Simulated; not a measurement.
# H$_{4}$O$_{3}$Si: what the fields show

```yaml
atoms:
  - { symbol: Si, position_ang: [-0.2048, -0.3065, -0.0350] }
  - { symbol: O, position_ang: [-0.0005, -0.4765, 1.5993] }
  - { symbol: H, position_ang: [-0.5605, 0.0809, 2.1523] }
  - { symbol: O, position_ang: [1.2650, -0.4650, -0.7755] }
  - { symbol: H, position_ang: [2.0099, -0.0241, -0.3480] }
  - { symbol: O, position_ang: [-0.9014, 1.1940, -0.2153] }
  - { symbol: H, position_ang: [-1.2157, 1.4398, -1.0931] }
  - { symbol: H, position_ang: [-1.0448, -1.3565, -0.6504] }
```

Theory: RKS B3LYP/def2-SVP.

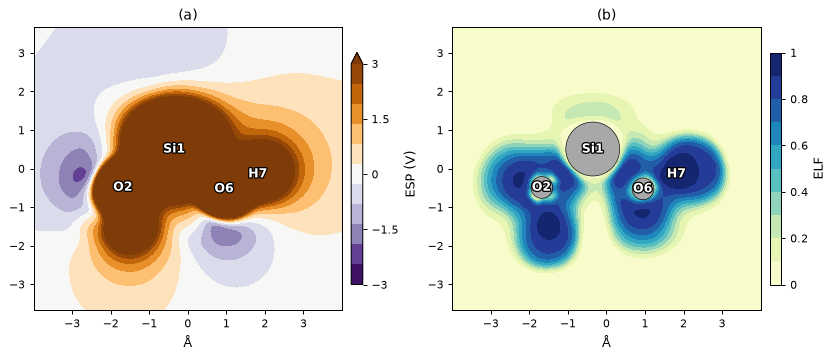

Figure 1. (a) electrostatic potential; (b) ELF on the plane of atoms O2, Si1 and O6. Grey discs cover the atomic cores in the ELF map.

### What do the fields say about this system?

The plane passes through Si, O and H nuclei.
Si–O (1.66 Å): the ELF peaks at about 0.90 between the atoms; a shared but strongly polarised pair.
O–H (0.96 Å): the ELF climbs to about 1 towards the hydrogen, as it does in any bond to H (a covalent bond by its length).
The ELF also peaks beside O6 and O2, away from the bonds: lone-pair regions.
In this plane, outside the dense part of the molecule, the potential is most negative (−2.0 V) near O2.

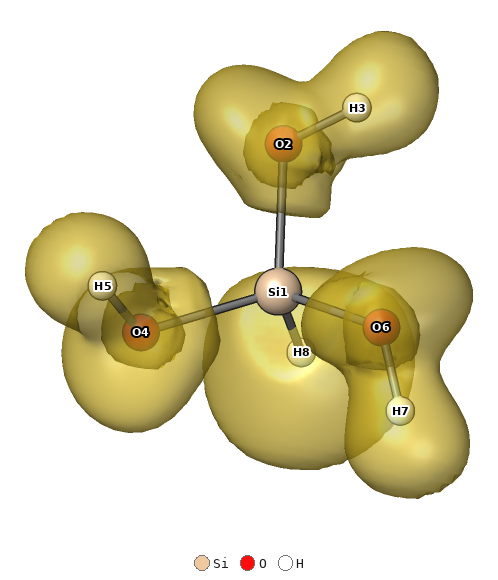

Figure 2. Isosurface of the ELF at 0.75 (yellow), seen at a tilt. Core shells and regions of very low density are left out.

### What do the ELF domains correspond to?

At this value the surface marks out one region around a hydrogen nucleus and three joined regions spread over several atoms (H, O), in which their bonds and any lone pairs are merged. Along the contacts the grid gives the following. Si–O (1.65 Å): the ELF peaks at about 0.90 between the atoms: a polar covalent bond.

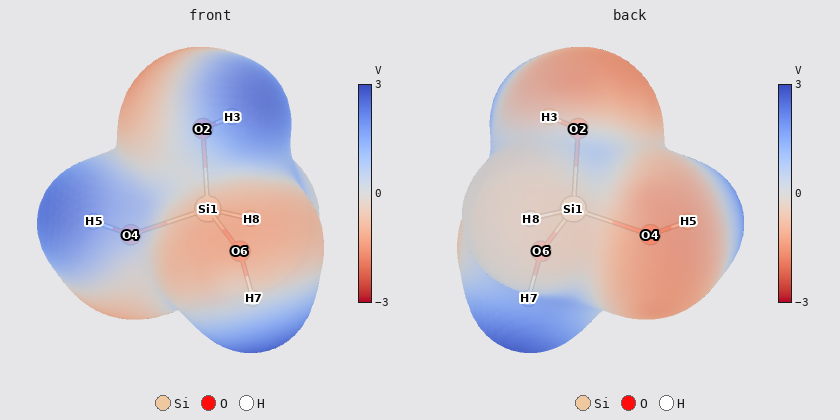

Figure 3. The molecular electrostatic potential painted on the density surface at 0.002 e/bohr³, seen from the front and from behind; red is negative and blue positive.

### Where is the surface potential most negative and most positive?

The most negative region (about −1.5 V) lies over O2 and O4, the most positive (about +2.5 V) over H7.

Run time: the B3LYP/def2-SVP relaxation behind this (8 atoms in its input) needed 44 s (wall time) on one thread of Arm Neoverse V1, with a peak memory of 0.15 GiB. Launch command: `dft run input.yaml --threads 1 --pin off --max-ram 2048MiB --backend cpu --events-out ev --progress --plain --runs-dir out`. The host was shared, so the time is rough. The program was a development build.
